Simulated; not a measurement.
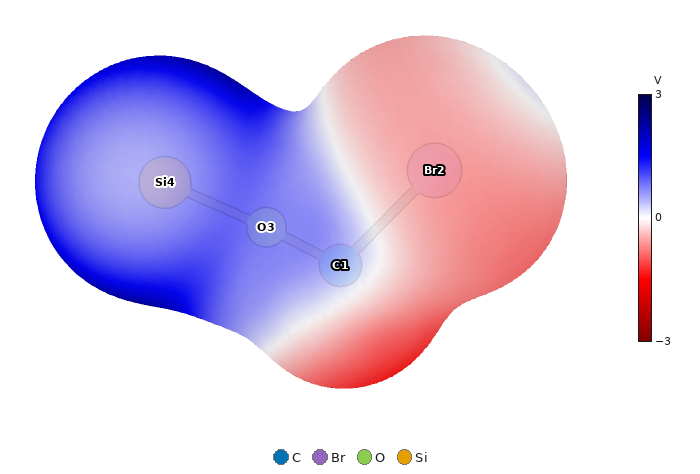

*CBrOSi (SMILES [Si]O[C]Br) (doublet). The electrostatic potential painted on the density surface at 0.002 e/bohr³, seen across its widest extent; the colour scale runs from red (negative) to blue (positive).*

Geometry: B3LYP/6-31G*.

Level of theory: isolated molecule in a Gaussian basis; Kohn-Sham density functional theory, functional PBE0.

The calculation's input:

```
basis:
  gaussian: {orbitals: def2-TZVPD}
crystal:
  periodic: [false, false, false]
  atoms:
    - {symbol: C, position_ang: [-0.556633, -0.751160, -0.154834]}
    - {symbol: Br, position_ang: [-1.767887, 0.845532, 0.235806]}
    - {symbol: O, position_ang: [0.541882, -0.554336, 0.452424]}
    - {symbol: Si, position_ang: [2.037178, -0.380897, 1.223795]}
magnetization: {spin_polarized: true, initial_magnetization: 1}
hamiltonian: {xc: {name: PBE0}}
output: {forces: true, orbitals: {seedname: orbitals}}
```

Launched as:

```sh
dft run input.yaml --threads 1 --pin off --max-ram 2610MiB --events-out events.jsonl --progress --plain --runs-dir runs
```

Describe the electrostatic potential map.

The most negative region (about −1.3 V, or −30 kcal/mol for a unit charge) lies over C1, the most positive (about +2.3 V, or +53 kcal/mol for a unit charge) over Si4.

How polar is the molecule by this calculation?

Its dipole moment is 4.00 D.

Run time: the run behind this (4 atoms in its input) took 14 s on one thread of Intel Xeon 6975P-C (Granite Rapids). The host was shared with other jobs. The program was a development build.
